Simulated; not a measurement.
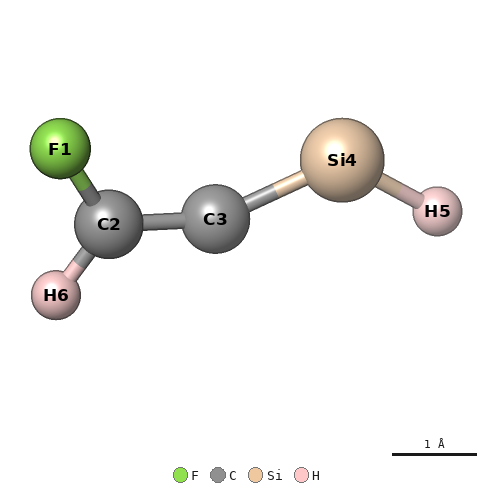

Orthographic view. Atoms fade into the background with distance from the viewer. The species has charge +1 and is a spin singlet. The computed structure is the end point of a PBE0-D4/def2-TZVP optimisation. No frequency run is at hand to confirm it as a minimum.

Give the geometry as a Z-matrix, atoms in numerical order, with these reference atoms: 2 to 1; 3 to 2, 1; 4 to 3, 2, 1; 5 to 4, 3, 2; 6 to 2, 1, 3.

```
F  
C    1   1.287
C    2   1.335   1   123.8
Si   3   1.679   2   154.7   1     0.0
H    4   1.483   3   123.6   2  -179.9
H    2   1.093   1   114.7   3   180.0
```

The PBE0-D4/def2-TZVP run behind this (6 atoms in its input) took 12 s on 2 threads of Intel Xeon Platinum 8488C. The host was shared, and the program was a development build.
